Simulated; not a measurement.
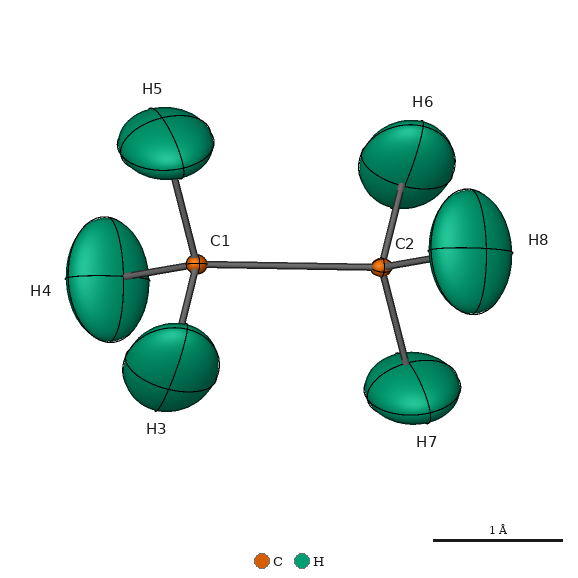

Displacement ellipsoids at the 50 % level, enlarged 2 times, from the internal vibrations of the free molecule (harmonic, no overall translation or rotation; no half-axis is drawn under 0.075 Å). Vibrations computed with RKS PBE0-D4/def2-TZVP. Temperature: 400 K.

List U_eq and the three principal root-mean-square amplitudes for each kind of atom.

```
           atom  U_eq (Å²)   rms amplitudes (Å)
         C1, C2    0.00047  0.018, 0.018, 0.027
H3, H4, H5, H6…     0.0148  0.072, 0.118, 0.158
```

Time and hardware: a run of the PBE0-D4/def2-TZVP vibrational analysis behind this (8 atoms in its input) took 7.5 s of wall time on 4 threads of AMD EPYC 9R45. The host was shared, and the program was a development build.
